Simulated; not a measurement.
Geometry relaxation of AlH2ClO

The run: geometry relaxation of AlH2ClO. Method and program: RKS BHLYP-D4/def2-SVP.

The input holds or restrains some coordinates. Figures and captions count atoms from 1; the log counts them from 0 in places.

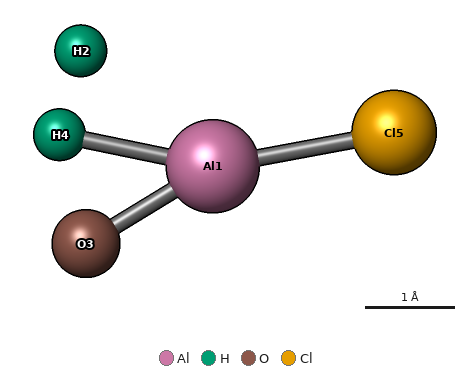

The input geometry (ball-and-stick view, seen at a tilt; atoms are numbered from 1 in the order of the input). Sticks mark near contacts. Bond lengths as drawn: Al–Cl 2.08 Å, Al–H 1.77 Å and Al–O 1.68 Å.

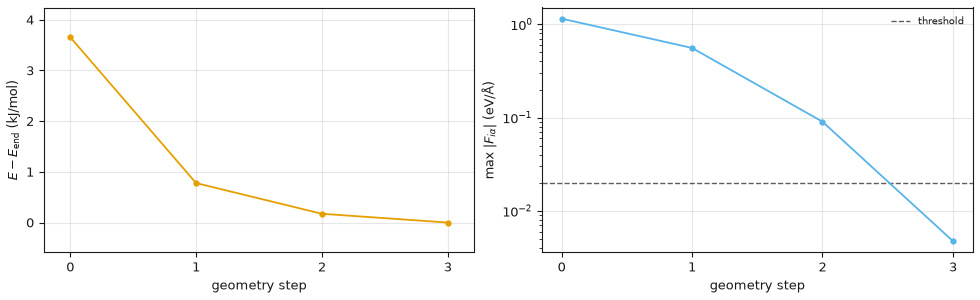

Progress of the restrained relaxation, step by step (the first geometry is step 0 here and step 1 in the log).

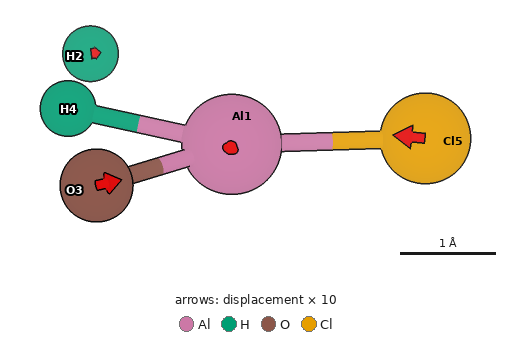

The starting structure with the displacements as red arrows, magnified 10 times (ball-and-stick view, seen at a tilt). The two geometries are laid on each other by the best rigid fit. Cl5 moves most after the best rigid fit: 0.036 Å. By element the largest moves are Cl 0.036 Å, O 0.030 Å, Al 0.017 Å, H 0.012 Å. Among the contacts that change: Al1–O3 1.678 → 1.637 Å, Al1–Cl5 2.083 → 2.055 Å. After 3 geometry steps the energy has fallen by 3.66 kJ/mol. The largest force component goes from 1.2 to 0.0047 eV/Å. (Atoms are counted from 1 in the order of the input.)

These pictures come from the run below.

## Input file
```yaml
crystal:
  periodic: [false, false, false]
  atoms:
    - { symbol: Al, position_ang: [0.016679, 0.358627, -0.448739] }
    - { symbol: H, position_ang: [-0.452768, -0.506859, 1.293435] }
    - { symbol: O, position_ang: [0.979438, -1.008212, -0.308079] }
    - { symbol: H, position_ang: [0.247131, -0.934381, 0.741791] }
    - { symbol: Cl, position_ang: [-0.79038, 2.090826, -1.278509] }
basis:
  gaussian: { orbitals: def2-SVP }
hamiltonian:
  xc: { name: BHLYP }
  dispersion: d4
output:
  forces: true
relax:
  f_tol: 0.02
  max_steps: 120
  constraints: [{ distance: [1, 3] }, { distance: [0, 1] }, { distance: [2, 3] }]
  escape_saddle: false
```

Run as:
```bash
dft run input.yaml --threads 1 --pin off --max-ram 2560MiB --backend cpu --events-out ev --progress --plain --runs-dir out
```

## Output
```
The last accepted step is kept in [file] (removed where the run ends without a failure and the disk answers)
Engine: dft, aarch64-unknown-linux-gnu
Functional definition: BHLYP
  parameter a = 0.5
  exchange = (1 - a)*b88_x + a*exact_x
  correlation = lyp_c
591 factors; integrals over basis functions are off by at most 3.7e-4 eV
mean field evaluation 1: about -21183.7788 eV, gradient 5.7e1 eV
mean field evaluation 2: about -21148.6065 eV, gradient 1.3e2 eV
mean field evaluation 4: about -21190.4084 eV, gradient 3.5e0 eV
mean field evaluation 8: about -21190.4402 eV, gradient 4.8e-2 eV
mean field -21190.44019002 eV, -778.7343135870 hartree, gradient 2.3e-5 eV, S^2 0.000000; 0 other end points of the search recorded, 0 dependent functions left out
the calculation of the forces begins
reference -21190.44033424 eV, -778.7343188868 hartree; 20, 20 occupied and 40, 40 virtual orbitals, 591 factors
relax step   1: F+E_penalty+E_count = -21190.55293519 eV  Δ(F+E_penalty+E_count) = +0.000e0 eV  max|allowed force component| = 1.152e0 eV/Å  Δτ_max = 0.0000 Å  (24 SCF iters, accepted)
  distance H 1 - H 3 held at 0.988405 Å   reaction = -1.3960e0 eV/Å
  distance Al 0 - H 1 held at 2.001154 Å   reaction = +1.3853e0 eV/Å
  distance O 2 - H 3 held at 1.282167 Å   reaction = +9.8342e-1 eV/Å
these checks for a lower state are left out or cut short: starts, cluster_reference, orbital_swaps, neighbouring_geometries, increment
591 factors; integrals over basis functions are off by at most 3.6e-4 eV
mean field evaluation 16: about -21190.4633 eV, gradient 1.9e0 eV
mean field -21190.46915876 eV, -778.7353781687 hartree, gradient 2.5e-5 eV, S^2 0.000000; 0 other end points of the search recorded, 0 dependent functions left out
the calculation of the forces begins
reference -21190.46930241 eV, -778.7353834477 hartree; 20, 20 occupied and 40, 40 virtual orbitals, 591 factors
relax step   2: F+E_penalty+E_count = -21190.58276120 eV  Δ(F+E_penalty+E_count) = -2.983e-2 eV  max|allowed force component| = 5.583e-1 eV/Å  Δτ_max = 0.0253 Å  (27 SCF iters, accepted)
  distance H 1 - H 3 held at 0.988405 Å   reaction = -1.4416e0 eV/Å
  distance Al 0 - H 1 held at 2.001154 Å   reaction = +1.4396e0 eV/Å
  distance O 2 - H 3 held at 1.282167 Å   reaction = +7.8479e-1 eV/Å
these checks for a lower state are left out or cut short: starts, cluster_reference, orbital_swaps, neighbouring_geometries, increment
591 factors; integrals over basis functions are off by at most 3.5e-4 eV
mean field -21190.47502441 eV, -778.7355937270 hartree, gradient 2.4e-5 eV, S^2 0.000000; 0 other end points of the search recorded, 0 dependent functions left out
the calculation of the forces begins
reference -21190.47516803 eV, -778.7355990051 hartree; 20, 20 occupied and 40, 40 virtual orbitals, 591 factors
relax step   3: F+E_penalty+E_count = -21190.58903791 eV  Δ(F+E_penalty+E_count) = -6.277e-3 eV  max|allowed force component| = 9.034e-2 eV/Å  Δτ_max = 0.0194 Å  (26 SCF iters, accepted)
  distance H 1 - H 3 held at 0.988405 Å   reaction = -1.4272e0 eV/Å
  distance Al 0 - H 1 held at 2.001154 Å   reaction = +1.3319e0 eV/Å
  distance O 2 - H 3 held at 1.282167 Å   reaction = +5.7150e-1 eV/Å
these checks for a lower state are left out or cut short: starts, cluster_reference, orbital_swaps, neighbouring_geometries, increment
591 factors; integrals over basis functions are off by at most 3.5e-4 eV
mean field -21190.47690488 eV, -778.7356628334 hartree, gradient 3.0e-5 eV, S^2 0.000000; 0 other end points of the search recorded, 0 dependent functions left out
the calculation of the forces begins
reference -21190.47704864 eV, -778.7356681162 hartree; 20, 20 occupied and 40, 40 virtual orbitals, 591 factors
relax step   4: F+E_penalty+E_count = -21190.59083174 eV  Δ(F+E_penalty+E_count) = -1.794e-3 eV  max|allowed force component| = 4.739e-3 eV/Å  Δτ_max = 0.0107 Å  (25 SCF iters, accepted)
  distance H 1 - H 3 held at 0.988405 Å   reaction = -1.4152e0 eV/Å
  distance Al 0 - H 1 held at 2.001154 Å   reaction = +1.3175e0 eV/Å
  distance O 2 - H 3 held at 1.282167 Å   reaction = +5.6595e-1 eV/Å
591 factors; integrals over basis functions are off by at most 3.5e-4 eV
mean field evaluation 32: about -21190.4769 eV, gradient 3.0e-5 eV
mean field -21190.47690488 eV, -778.7356628334 hartree, gradient 3.0e-5 eV, S^2 0.000000; 1 other end points of the search recorded, 0 dependent functions left out
the calculation of the forces begins
reference -21190.47704864 eV, -778.7356681162 hartree; 20, 20 occupied and 40, 40 virtual orbitals, 591 factors
Total energy: -21190.59097549 eV, -778.7398548508 hartree
Atom 0 at     0.027172     0.350783    -0.459041 Å, force    -0.319601    -0.558819     1.152820 eV/Å
Atom 1 at    -0.454851    -0.495866     1.288945 Å, force    -0.680026     1.185714    -0.365711 eV/Å
Atom 2 at     0.966473    -0.982316    -0.314048 Å, force    -0.316954     0.020767     0.465784 eV/Å
Atom 3 at     0.242106    -0.935147     0.742843 Å, force     1.314823    -0.645950    -1.253164 eV/Å
Atom 4 at    -0.780800     2.062547    -1.258800 Å, force     0.001757    -0.001712     0.000271 eV/Å
Dipole moment:    -0.300899     0.463360    -0.088882 e Å
```

## Trajectory as extended XYZ (Å, eV, eV/Å), 4 frames, from step=1 to step=4
```
5
Properties=species:S:1:pos:R:3:forces:R:3 step=1 energy=-21190.55293
Al    0.0167    0.3586   -0.4487    0.2403  -1.2183   1.0353
H    -0.4528   -0.5069    1.2934   -0.7155   1.2959  -0.4102
O     0.9794   -1.0082   -0.3081   -1.2289   1.2082   0.5102
H     0.2471   -0.9344    0.7418    1.4974  -0.8403  -1.3572
Cl   -0.7904    2.0908   -1.2785    0.2066  -0.4455   0.2219
5
Properties=species:S:1:pos:R:3:forces:R:3 step=2 energy=-21190.58276
Al    0.0153    0.3570   -0.4566    0.1215  -1.1360   1.2429
H    -0.4491   -0.4978    1.2921   -0.7432   1.2208  -0.3752
O     0.9741   -0.9874   -0.3097   -0.8244   0.5858   0.4664
H     0.2403   -0.9424    0.7407    1.4459  -0.6499  -1.3448
Cl   -0.7805    2.0707   -1.2667    0.0001  -0.0207   0.0108
5
Properties=species:S:1:pos:R:3:forces:R:3 step=3 energy=-21190.58904
Al    0.0300    0.3579   -0.4527   -0.3520  -0.6346   1.1487
H    -0.4592   -0.5028    1.2864   -0.6531   1.2210  -0.3242
O     0.9581   -0.9828   -0.3195   -0.2250   0.0074   0.5189
H     0.2505   -0.9317    0.7485    1.2553  -0.6678  -1.3255
Cl   -0.7793    2.0594   -1.2629   -0.0251   0.0741  -0.0179
5
Properties=species:S:1:pos:R:3:forces:R:3 step=4 energy=-21190.59083
Al    0.0272    0.3508   -0.4590   -0.3196  -0.5588   1.1528
H    -0.4549   -0.4959    1.2889   -0.6800   1.1857  -0.3657
O     0.9665   -0.9823   -0.3140   -0.3170   0.0208   0.4658
H     0.2421   -0.9351    0.7428    1.3148  -0.6460  -1.2532
Cl   -0.7808    2.0625   -1.2588    0.0018  -0.0017   0.0003
```

## Summary

- outcome: converged under the restraints of the input
- total energy: −21190.5910 eV
- mean-field energy: −21190.4770 eV
- largest force (length of the vector) at the end, held atoms and coordinates included: 1.928 eV/Å
- hardware: 1 thread of Arm Neoverse V1, 24 GiB of memory available, shared host
- wall time: 7.8 s
- peak memory: 0.12 GiB
